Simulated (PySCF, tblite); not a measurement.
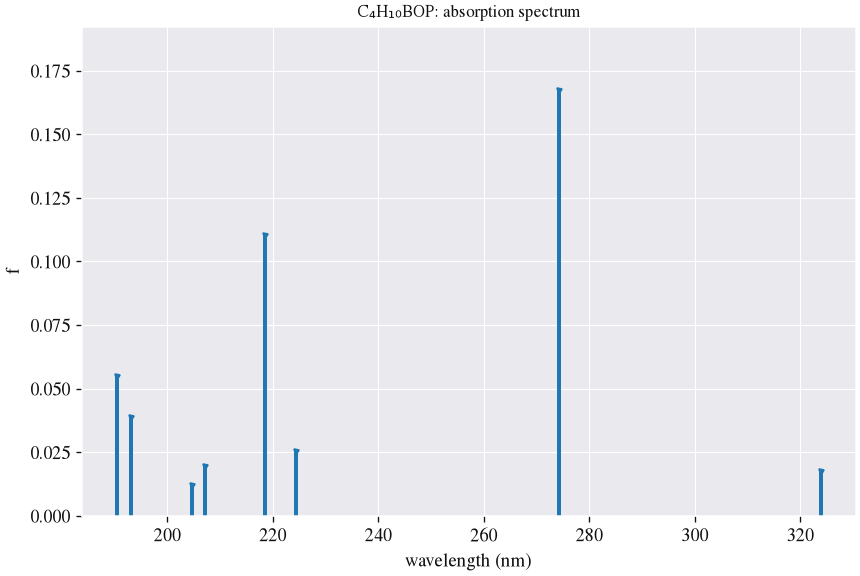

Computed absorption of C₄H₁₀BOP, SMILES C=CB(P)COC. Vertical TDDFT excitations, B3LYP/def2-SVPD with PySCF, at a GFN2-xTB geometry (a minimum by its frequencies), gas phase. The lowest 8 singlet states are shown.

Question: Which of the computed transitions is the brightest, and what character does the calculation give it?

Answer: S2 at 4.52 eV (274 nm), f = 0.167, mainly HOMO−1 → LUMO (84 %).

Question: Where is the lowest singlet, and is it bright?

Answer: S1 lies at 3.83 eV (324 nm) with f = 0.017, mainly HOMO → LUMO (88 %); it is weak.

Known limits of this run: the tight-binding geometry is rougher than a DFT one and adds to the error; one conformer of a flexible molecule; core orbitals are frozen in the response.
